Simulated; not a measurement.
Single-point calculation of CaO

- system: CaO (Fm-3m, 2 atoms in the cell)
- method: DFT, PBE, plane waves, norm-conserving potentials, no spin polarisation

The structure was built on a prototype by a generator; it need not be a known phase. Figures and captions count atoms from 1; the log counts them from 0 in places.

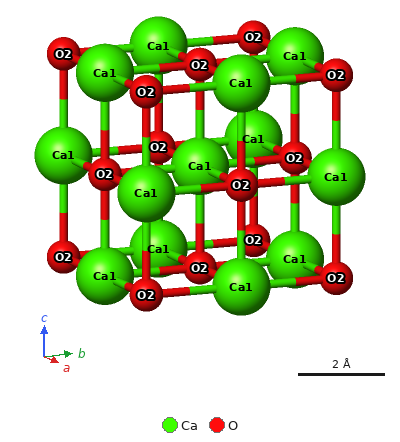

**Figure 1.** The structure (ball-and-stick view of the cell 4 times as large as that of the calculation, set on its symmetry axes, seen slightly off an axis; atoms are numbered from 1 in the order of the input). Near neighbours in the crystal (not all of them lie inside the picture): Ca has 6 O at 2.42 Å; O has 6 Ca at 2.42 Å.

## The input
```yaml
crystal:
  lattice:
    - [0.0, 2.4154225699, 2.4154225699]
    - [2.4154225699, 0.0, 2.4154225699]
    - [2.4154225699, 2.4154225699, 0.0]
  atoms:
    - { symbol: Ca, position: [0.5, 0.5, 0.5] }
    - { symbol: O, position: [0.0, 0.0, 0.0] }
basis:
  ecutwfc: 420
  ecutrho_ratio: 4
kpoints:
  mp_grid: { grid: [12, 12, 12], shift: [0.5, 0.5, 0.5] }
hamiltonian:
  xc: pbe
  pseudopotentials: { kind: nc, accuracy: standard }
scf:
  occupations: { method: gaussian, width: 0.05 }
  mixing: { algorithm: msr1, beta: 0.7, ndim: 4 }
output:
  forces: true
  stress: true
  write_density: true
  write_potential: true
  elf: true
  volumetric_format: npy
```

Hardware: 2 threads of Arm Neoverse V1, 24 GiB of memory available, shared host.

Command:
```bash
dft run input.yaml --threads 2 --pin off --max-ram 2662MiB --backend cpu --events-out ev --progress --plain --runs-dir out
```

## The program's output
```
Warning: basis.ecutwfc = 420 eV is below the records' recommended 1142.878222 eV, and the density's cutoff is lower with it unless basis.ecutrho_ratio is high enough to keep the records' density cutoff: compare with a run at a higher cutoff
Warning: basis.ecutrho_ratio = 4 (ecutrho = 1680 eV) is below the records' recommended 4571.512889 eV
Warning: crystal.symmetry: narrowed to the stabiliser of the k-point mesh — unitary ops 48 → 12; excluded 36 operations that carry a point of the 12×12×12 mesh (shift [0.5, 0.5, 0.5]) off the mesh (the run samples exactly the mesh kpoints.mp_grid names, as under crystal.symmetry.detect: false, and its converged state has the mesh's symmetry, not the crystal's; ε∞, the Born charges and the force constants of a linear response (`dielectric:` by the response, `phonons.method: dfpt`) are averaged over those of the crystal's operations that the state keeps within a tolerance, where `mesh_tensors`, `unaveraged_element` or `gamma_mean_max_change_ev_ang2` stands beside them; a row that `dielectric.field_direction` solves alone is averaged likewise, with nothing beside; a Γ-centred mesh of equal divisions is mapped onto itself by every operation and keeps the whole group, as does a half-shifted one under kpoints.further_shifts: images)
Engine: dft, aarch64-unknown-linux-gnu
Pseudopotentials: kind: nc
Pseudopotential: Ca, nc, valence charge 10, recommended cutoff 925.187132 eV (normal), Ca.nc.paw (PseudoDojo's, or run here from an input of PseudoDojo's; its table is named by hamiltonian.pseudopotentials.accuracy)
Pseudopotential: O, nc, valence charge 6, recommended cutoff 1142.878222 eV (normal), O.nc.paw (PseudoDojo's, or run here from an input of PseudoDojo's; its table is named by hamiltonian.pseudopotentials.accuracy)
Functional definition: PBE
  parameter kappa = 0.804
  parameter beta = 0.06672455060314922
  exchange = pbe_x(kappa = kappa, mu = beta*pi^2/3)
  correlation = pbe_c(beta = beta)
Crystal: 2 atoms, lattice volume = 28.184 Å³
Basis set: ecut = 420 eV, 537 PW (Γ), exchange–correlation on 48×48×48 points (8 copies of the dense FFT grid, shifted against one another)
Bands: 12, of which v1, the nominal top of the filled ones, is band 8 counted from 1 (7 counted from 0)
Symmetry: 12 space group operations
k-points: 182 of 1728
Non-local potential: Ca, projectors of the file, l = 0: 2, l = 1: 2, l = 2: 2
Non-local potential: O, projectors of the file, l = 0: 2, l = 1: 2, l = 2: 1
Initial density: superposition of atomic densities (chi_scale 0.1, normalization cell, long waves kept (reshape's long-wave potential 0.00 eV rms))
Initial wavefunctions: pseudopotential atomic-orbital guess
Functional: x = pbe(κ = 0.804, μ = 0.2195149727645171), c = pbe(β = 0.06672455060314922)
SCF iter   1: F=—  HF=-1500.754729 eV  |F-HF|=—  |Δ(HF+E_count)|=         —  Δρ=2.05e-1  dr2=8.43e0  ethr=3.10e-3  ⟨swp⟩=6.9  Hψ=16724  notcnv=0
preconditioner: auto → none  [insulator: Δε(μ)=1.118 eV  Ē_g=17.898 eV  σ=0.050 eV  W_gap=1.00  n_scr=8 (ndim 4)  ℏωp=26.2 eV  f_vac=0.000  D(μ)=0.00/eV (n_scr^D=0)  ε∞_Penn≈3.1]
SCF iter   2: F=—  HF=-1502.851288 eV  |F-HF|=—  |Δ(HF+E_count)|=    2.10e0  Δρ=2.24e-1  dr2=1.35e1  ethr=3.10e-3  ⟨swp⟩=4.0  Hψ=8509  notcnv=0
SCF iter   3: F=—  HF=-1499.074711 eV  |F-HF|=—  |Δ(HF+E_count)|=    3.78e0  Δρ=6.19e-2  dr2=1.07e0  ethr=3.10e-3  ⟨swp⟩=3.8  Hψ=6216  notcnv=0
SCF iter   4: F=—  HF=-1498.933147 eV  |F-HF|=—  |Δ(HF+E_count)|=   1.42e-1  Δρ=3.22e-2  dr2=3.78e-1  ethr=3.10e-3  ⟨swp⟩=3.7  Hψ=5379  notcnv=0
SCF iter   5: F=—  HF=-1498.847211 eV  |F-HF|=—  |Δ(HF+E_count)|=   8.59e-2  Δρ=1.29e-2  dr2=6.28e-2  ethr=2.36e-3  ⟨swp⟩=1.9  Hψ=3448  notcnv=0
SCF iter   6: F=—  HF=-1498.832550 eV  |F-HF|=—  |Δ(HF+E_count)|=   1.47e-2  Δρ=1.27e-3  dr2=6.82e-4  ethr=3.92e-4  ⟨swp⟩=2.0  Hψ=3431  notcnv=0
SCF iter   7: F=—  HF=-1498.832453 eV  |F-HF|=—  |Δ(HF+E_count)|=   9.75e-5  Δρ=4.00e-4  dr2=4.32e-5  ethr=4.27e-6  ⟨swp⟩=2.9  Hψ=3843  notcnv=0
SCF iter   8: F=—  HF=-1498.834031 eV  |F-HF|=—  |Δ(HF+E_count)|=   1.58e-3  Δρ=8.72e-5  dr2=1.57e-6  ethr=2.70e-7  ⟨swp⟩=2.1  Hψ=2722  notcnv=0
SCF iter   9: F=-1498.834030 eV  HF=-1498.834031 eV  |F-HF|=6.20e-8  |Δ(HF+E_count)|=   2.42e-7  Δρ=1.65e-5  dr2=7.75e-8  ethr=6.25e-10  ⟨swp⟩=9.5  Hψ=18303  notcnv=0
SCF 1 converged in 9 iterations: F = -1498.834030 eV  dr2 = 7.75e-8
SCF converged after 9 iterations
Free energy (F): -1498.834030 eV
Harris-Foulkes:  -1498.834031 eV  (|F-HF|=6.20e-8)
Internal energy: -1498.834030 eV  (E = F + TS)
E sigma→0 (E₀):  -1498.834030 eV
Fermi energy:    9.748654 eV
--- Per-component energies (eV) ---
  E_band       = -103.197211
  E_kinetic    = 636.518654
  E_local      = -1012.746599  (includes V_loc(G=0)·N_el)
  E_nonlocal   = 40.707709
  E_hartree    = 274.496368
  E_xc         = -313.598499
  E_vxc        = -316.668428  (∫ρ·V_xc dr)
  E_ewald      = -1124.211663
  E_smearing   = -0.000000  (= −TS)
  E_closure    = -0.000000  (closes the sum)
  Σ components = -1498.834030   (vs F -1498.834030, Δ=0.00e0)
--- Forces (eV/Å), atoms counted from 1 ---
  atom   1  Ca     0.00000000     0.00000000    -0.00000000
  atom   2  O     -0.00000000    -0.00000000     0.00000000
  max |Σ_I F_I| component: 4.94e-29 eV/Å
--- Stress (GPa, compression-positive) ---
        3.102350       0.010954       0.010954
        0.010954       3.102350       0.010954
        0.010954       0.010954       3.102350
  P = ⅓ Tr σ = 3.1024 GPa (31.024 kbar)
--- Band table (eV; the first three rows and the last of 182) ---
  k-point 0: bands = ["-29.5638", "-10.9090", "-10.8762", "-10.8762", "-9.0332", "7.8083", "7.8600", "7.8600", "12.2675", "14.3216", "14.3635", "14.3635"]
  k-point 1: bands = ["-29.5614", "-11.0597", "-10.8903", "-10.8760", "-8.8853", "7.3960", "7.7151", "7.7728", "12.7251", "14.2206", "14.4726", "14.6332"]
  k-point 2: bands = ["-29.5712", "-11.3456", "-10.9050", "-10.8834", "-8.6047", "6.7124", "7.3843", "7.5196", "13.5393", "14.1689", "14.8147", "15.0364"]
  k-point 181: bands = ["-29.5173", "-12.0448", "-10.9587", "-10.9324", "-7.9193", "5.2514", "6.5785", "6.5920", "15.1740", "15.5630", "16.6378", "16.9508"]
```

## File rho_z.tsv
```
# z_ang	rho[e/angstrom^3]
# format = dft-planar-average/11
# lattice	0.000000000	2.415422570	2.415422570
# lattice	2.415422570	0.000000000	2.415422570
# lattice	2.415422570	2.415422570	0.000000000
# sites	2
# site	20	2.415422570	2.415422570	2.415422570
# site	8	0.000000000	0.000000000	0.000000000
0.000000	6.784369e-1
0.142330	6.690822e-1
0.284660	6.237719e-1
0.426990	5.300389e-1
0.569321	4.222230e-1
0.711651	3.534633e-1
0.853981	3.542782e-1
0.996311	4.265827e-1
1.138641	5.460519e-1
1.280971	6.649116e-1
1.423301	7.388355e-1
1.565632	7.620564e-1
1.707962	7.635124e-1
1.850292	7.620564e-1
1.992622	7.388355e-1
2.134952	6.649116e-1
2.277282	5.460519e-1
2.419612	4.265827e-1
2.561943	3.542782e-1
2.704273	3.534633e-1
2.846603	4.222230e-1
2.988933	5.300389e-1
3.131263	6.237719e-1
3.273593	6.690822e-1
```

## File v_z.tsv
```
# z_ang	v_es[eV]	v_tot[eV]
# format = dft-planar-average/11
# xc	pbe
# density_cutoff_ev	1680
# datasets	Ca=:simpson_from_first_knot	O=:simpson_from_first_knot
# lattice	0.000000000	2.415422570	2.415422570
# lattice	2.415422570	0.000000000	2.415422570
# lattice	2.415422570	2.415422570	0.000000000
# sites	2
# site	20	2.415422570	2.415422570	2.415422570
# site	8	0.000000000	0.000000000	0.000000000
0.000000	4.653803e0	-6.290800e0
0.142330	4.982267e0	-5.835639e0
0.284660	5.881748e0	-4.699199e0
0.426990	6.961815e0	-3.372762e0
0.569321	7.617119e0	-2.436412e0
0.711651	7.516902e0	-2.341005e0
0.853981	6.586451e0	-3.307410e0
0.996311	4.776542e0	-5.373521e0
1.138641	2.027820e0	-8.411129e0
1.280971	-1.365008e0	-1.206076e1
1.423301	-4.633920e0	-1.566390e1
1.565632	-6.962889e0	-1.828496e1
1.707962	-7.807351e0	-1.922476e1
1.850292	-6.962889e0	-1.828496e1
1.992622	-4.633920e0	-1.566390e1
2.134952	-1.365008e0	-1.206076e1
2.277282	2.027820e0	-8.411129e0
2.419612	4.776542e0	-5.373521e0
2.561943	6.586451e0	-3.307410e0
2.704273	7.516902e0	-2.341005e0
2.846603	7.617119e0	-2.436412e0
2.988933	6.961815e0	-3.372762e0
3.131263	5.881748e0	-4.699199e0
3.273593	4.982267e0	-5.835639e0
```

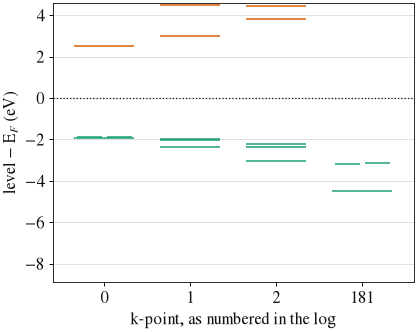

**Figure 2.** Kohn–Sham levels near the Fermi level (dotted) at the few k-points that the log prints; levels within 0.02 eV of each other stand side by side. Among these points the highest filled and lowest empty levels are 4.41 eV apart; the gap on the full mesh, 3.78 eV, has an edge at a point that isn't printed.

## Summary

| quantity | value |
| --- | --- |
| outcome | converged |
| space group (tolerance 0.01 Å) | Fm-3m (225) |
| electrons treated | 16 |
| free energy | −1498.8340 eV |
| Fermi energy | 9.749 eV |
| gap on the k-point mesh | 3.78 eV |
| pressure | 3.10 GPa |
| largest force (length of the vector) | under 0.001 eV/Å |
| wall time | 3.2 s (CPU time 6.2 s) |
| peak memory | 0.29 GiB |

Settings chosen away from the usual ones: kpoints.mp_grid.shift = [0.5, 0.5, 0.5], scf.mixing.algorithm = "msr1", scf.mixing.beta = 0.7, scf.mixing.ndim = 4, hamiltonian.pseudopotentials = {"kind": "nc", "accuracy": "standard"}. Warnings of the run: the cutoff is below the recommended one; the k-point mesh lowers the symmetry that the run can use.
